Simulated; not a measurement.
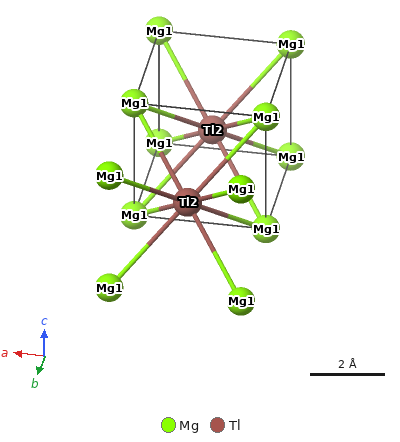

**Figure 1.** The structure as given in the input (ball-and-stick view of the cell of the calculation, repeated 1 × 2 × 1, seen at an oblique angle; atoms are numbered from 1 in the order of the input). An atom can appear more than once, as a periodic image. Near neighbours in the periodic cell (some may lie outside the picture): Mg has 8 Tl at 3.15 Å; Tl has 8 Mg at 3.15 Å.

# Single-point calculation of MgTl

MgTl (Pm-3m, 2 atoms in the cell), computed with DFT, r2SCAN, PAW with the program's default frozen-core files, scalar-relativistic, no spin polarisation.

It belongs to a series of runs on one base structure; here: PAW files. Figures and captions count atoms from 1; the log counts them from 0 in places.

**Input file**
```yaml
crystal:
  lattice:
    - [3.6370323147, 0.0, 0.0]
    - [0.0, 3.6370323147, 0.0]
    - [0.0, 0.0, 3.6370323147]
  atoms:
    - { symbol: Mg, position: [0.0, 0.0, 0.0] }
    - { symbol: Tl, position: [0.5, 0.5, 0.5] }
kpoints:
  mp_grid: { grid: [11, 11, 11] }
scf:
  occupations: { method: fermi_dirac, width: 0.05 }
hamiltonian:
  xc: r2scan
  pseudopotentials: { kind: paw }
output:
  forces: true
  stress: true
  eigenvalues: true
  populations: true
```

Machine: 1 thread of Intel Xeon (Granite Rapids), 32 GiB of memory available, shared host.

Run as:
```bash
dft run input.yaml --threads 1 --pin off --max-ram 2048MiB --backend cpu --events-out ev --progress --plain --runs-dir out
```

**The program's output**
```
Engine: dft, x86_64-unknown-linux-gnu
Pseudopotentials: kind: paw
Pseudopotential: Mg, paw, valence charge 10, recommended cutoff 500 eV (meta_gga), Mg.paw
Pseudopotential: Tl, paw, valence charge 13, recommended cutoff 500 eV (meta_gga), Tl.paw
Functional definition: r2SCAN
  parameter k0 = 0.174
  parameter k1 = 0.065
  parameter a1 = 4.9479
  exchange = r2scan_x(k0 = k0, k1 = k1, a1 = a1)
  correlation = r2scan_c
Crystal: 2 atoms, lattice volume = 48.111 Å³
Basis set: ecut = 500 eV, 1213 PW (Γ), exchange–correlation on 108×108×108 points (64 copies of the dense FFT grid, shifted against one another)
Bands: 16, of which v1, the nominal top of the filled ones, is band 12 counted from 1 (11 counted from 0)
Symmetry: 48 space group operations
Space group: Pm-3m (ITA 221), of the structure as read, at distance tolerance 3.6e-5 Å
k-points: 56 of 1331
Non-local potential: Mg, projectors of the file, l = 0: 3, l = 1: 2, l = 2: 1
Non-local potential: Tl, projectors of the file, l = 0: 2, l = 1: 2, l = 2: 2, l = 3: 1
PAW form: soft (Blöchl's): semilocal exchange-correlation on the pseudo side does not see the compensation charge
PAW frozen core: Mg, regenerated for the run's functional (the file was generated under x = pbe(κ = 0.804, μ = 0.2195149727645171), c = pbe(β = 0.06672455060314922))
PAW frozen core: Tl, regenerated for the run's functional (the file was generated under x = pbe(κ = 0.804, μ = 0.2195149727645171), c = pbe(β = 0.06672455060314922))
PAW one-centre angular grid: Mg, 302 points (default); XC on 224 Gauss nodes
PAW one-centre angular grid: Tl, 590 points (default); XC on 160 Gauss nodes
Initial density: superposition of atomic densities (neutral atoms: chi_scale 0, normalization atom), corrected by the library's trained network
Initial wavefunctions: pseudopotential atomic-orbital guess
Functional: x = r2scan, c = r2scan; τ floored in thin density (d = 2e-4 eV/Å³)
SCF iter   1: F=—  HF=-13385.057143 eV  |F-HF|=—  |Δ(HF+E_count)|=         —  Δρ=9.19e-3  dr2=4.45e-2  dr2_τ=1.10e-2  ethr=1.77e-3  ⟨swp⟩=6.1  Hψ=4809  notcnv=0
preconditioner: auto → none  [metal: Δε(μ)=0.060 eV  Ē_g=14.582 eV  σ=0.050 eV  W_gap=0.28  n_scr=6 (ndim 8)  ℏωp=20.7 eV  f_vac=0.000  D(μ)=0.60/eV (n_scr^D=0)  sad-step TF]
SCF iter   2: F=—  HF=-13385.059488 eV  |F-HF|=—  |Δ(HF+E_count)|=   2.34e-3  Δρ=4.26e-3  dr2=1.56e-2  dr2_τ=4.44e-4  ethr=1.93e-4  ⟨swp⟩=3.0  Hψ=2219  notcnv=0  defer=20
SCF iter   3: F=—  HF=-13385.056355 eV  |F-HF|=—  |Δ(HF+E_count)|=   3.13e-3  Δρ=9.91e-4  dr2=3.56e-4  dr2_τ=2.81e-5  ethr=6.77e-5  ⟨swp⟩=2.0  Hψ=1528  notcnv=0  defer=20
SCF iter   4: F=—  HF=-13385.056328 eV  |F-HF|=—  |Δ(HF+E_count)|=   2.69e-5  Δρ=2.45e-4  dr2=4.39e-5  dr2_τ=8.52e-6  ethr=1.55e-6  ⟨swp⟩=2.1  Hψ=1612  notcnv=0  defer=20
SCF iter   5: F=—  HF=-13385.056330 eV  |F-HF|=—  |Δ(HF+E_count)|=   2.28e-6  Δρ=4.27e-5  dr2=1.02e-6  dr2_τ=5.09e-8  ethr=1.91e-7  ⟨swp⟩=2.0  Hψ=1286  notcnv=0  defer=20
SCF iter   6: F=-13385.056331 eV  HF=-13385.056331 eV  |F-HF|=5.47e-9  |Δ(HF+E_count)|=   1.00e-6  Δρ=4.53e-6  dr2=9.26e-9  dr2_τ=4.33e-10  ethr=4.35e-10  ⟨swp⟩=7.4  Hψ=4219  notcnv=0
SCF 1 converged in 6 iterations: F = -13385.056331 eV  dr2 = 9.26e-9
  greatest PAW one-centre occupation: 1.000 electrons in one spin orbital (limit 2), on the Mg atom at site 0 (counted from 0), in its partial waves of l = 0
SCF converged after 6 iterations
Free energy (F): -13385.056331 eV
Harris-Foulkes:  -13385.056331 eV  (|F-HF|=5.47e-9)
Internal energy: -13385.051068 eV  (E = F + TS)
E sigma→0 (E₀):  -13385.053700 eV
Entropy (-TS):   -0.005264 eV (-2.632 meV/atom)
Fermi energy:    9.251808 eV
--- Per-component energies (eV) ---
  E_band       = -357.860238
  E_kinetic    = 410.119210
  E_local      = -2427.169461  (includes V_loc(G=0)·N_el)
  E_nonlocal   = 412.502816
  E_hartree    = 876.630633
  E_xc         = -245.215595
  E_vxc        = -196.430989  (∫ρ·V_xc dr)
  E_paw        = -10489.295319  (= ΣΔE_a)
  E_vpaw       = -325.287854  (= ΣTr[D̂ρ^β])
  E_aug_tail   = 0.000017  (compensation charges beyond the density's cutoff)
  E_vtau       = 15.144229  (kinetic-family band-sum trace: ∫τ·v_τ [+ j·A + Jᵃ·Aᵃ] dr)
  E_ewald      = -1923.636921
  E_core_change = 1.013553  (= ΣΔE_core)
  E_smearing   = -0.005264  (= −TS)
  E_closure    = -0.000000  (closes the sum)
  Σ components = -13385.056331   (vs F -13385.056331, Δ=0.00e0)
--- Forces (eV/Å), atoms counted from 1 ---
  atom   1  Mg     0.00000000     0.00000000     0.00000000
  atom   2  Tl     0.00000000    -0.00000000     0.00000000
  max |Σ_I F_I| component: 4.00e-29 eV/Å
--- Stress (GPa, compression-positive) ---
        0.026223      -0.000000       0.000000
       -0.000000       0.026223       0.000000
        0.000000       0.000000       0.026223
  P = ⅓ Tr σ = 0.0262 GPa (0.262 kbar)
--- Band table (eV; the first three rows and the last of 56) ---
  k-point 0: bands = ["-70.5221", "-35.6173", "-35.6173", "-35.6173", "-3.0750", "-3.0750", "-2.7057", "-2.7057", "-2.7057", "-0.8819", "11.8185", "11.8185", "11.8185", "13.2729", "14.7561", "14.7561"]
  k-point 1: bands = ["-70.5221", "-35.6176", "-35.6173", "-35.6173", "-3.0719", "-3.0508", "-2.7170", "-2.7170", "-2.7045", "-0.7793", "10.4893", "11.9346", "11.9346", "13.7562", "14.8025", "15.8348"]
  k-point 2: bands = ["-70.5220", "-35.6185", "-35.6173", "-35.6173", "-3.0638", "-2.9886", "-2.7471", "-2.7471", "-2.7013", "-0.4689", "8.6246", "12.2740", "12.2740", "14.1016", "14.9377", "18.0529"]
  k-point 55: bands = ["-70.5217", "-35.6204", "-35.6204", "-35.6204", "-3.0323", "-3.0295", "-3.0295", "-2.5087", "-2.5087", "5.2445", "8.8022", "8.8836", "8.8836", "11.3502", "11.6083", "11.6083"]
--- Löwdin populations: 2 sites ---
  site symbol       q [e]
     0     Mg      8.5157
     1     Tl     14.3546
  spilling = 0.005637 (of n_electrons = 23.000000)
```

**File populations.tsv**
```
# site	symbol	l	j	q
# orbitals = lowdin
# n_electrons = 23.000000
# spilling = 0.005637
0	Mg	0_2S	-	1.991846
0	Mg	0_3S	-	0.524276
0	Mg	1_2P	-	5.999614
1	Tl	0_6S	-	1.743818
1	Tl	1_6P	-	2.637177
1	Tl	2_5D	-	9.973616
```

**Summary**

```json
{"quantity": "outcome", "value": "converged"}
{"quantity": "space group (tolerance 0.01 Å)", "value": "Pm-3m (221)"}
{"quantity": "electrons treated", "value": "23"}
{"quantity": "free energy", "value": "−13385.0563 eV"}
{"quantity": "Fermi energy", "value": "9.252 eV"}
{"quantity": "pressure", "value": "0.03 GPa"}
{"quantity": "largest force (length of the vector)", "value": "under 0.001 eV/Å"}
{"quantity": "wall time", "value": "3 s"}
{"quantity": "peak memory", "value": "0.45 GiB"}
```

**Notes**

Spin–orbit coupling is left out, which matters for Tl.
